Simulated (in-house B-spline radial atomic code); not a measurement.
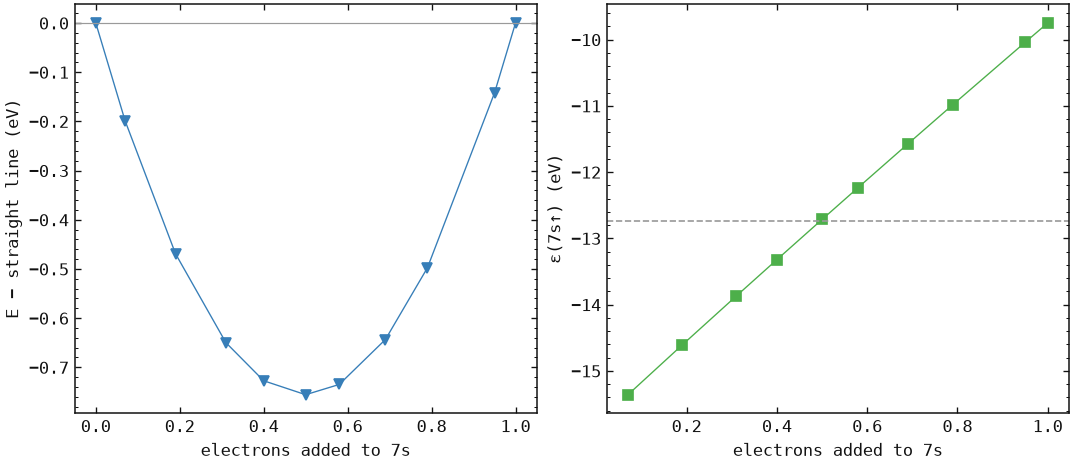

The occupation of the 7s shell is varied from Es²⁺ ([Rn] 5f11 (high spin)) to Es⁺ ([Rn] 5f11 7s1 (high spin)), with spherical fractional occupations. The plot shows the total energy less the straight line between the end points, and the eigenvalue of 7s↑ (the dashed line is minus the energy to take the whole electron out). The values are computed.

Q: Was this Hartree-Fock or a semilocal functional, and how does the plot tell?

A: It was a semilocal functional (LDA, GGA or meta-GGA): scalar-relativistic (spin-free one-electron X2C) BLYP, spin-polarised, spherical fractional occupations, Fermi nucleus, basis-set limit, computed with an in-house B-spline radial code. The curve is convex (below the straight line), with the largest deviation among the points computed, −0.76 eV, at 0.5. The end points differ by 12.7 eV, the energy to take the electron out. The eigenvalue, which is the slope of the energy (Janak's theorem), moves from −15.4 eV at 0.07 to −9.75 eV at 1; for a straight line it would stay constant, and a parabola would sag by an eighth of this change, scaled to a whole electron, 0.75 eV. Convexity is the delocalisation error: fractional charges are too low in energy. For an s shell Hartree-Fock would as a rule bend the other way.

Time and hardware: 11 timed runs behind this needed 0.27 to 0.4 s of wall time each (median 0.27 s), on one thread (processor not recorded).
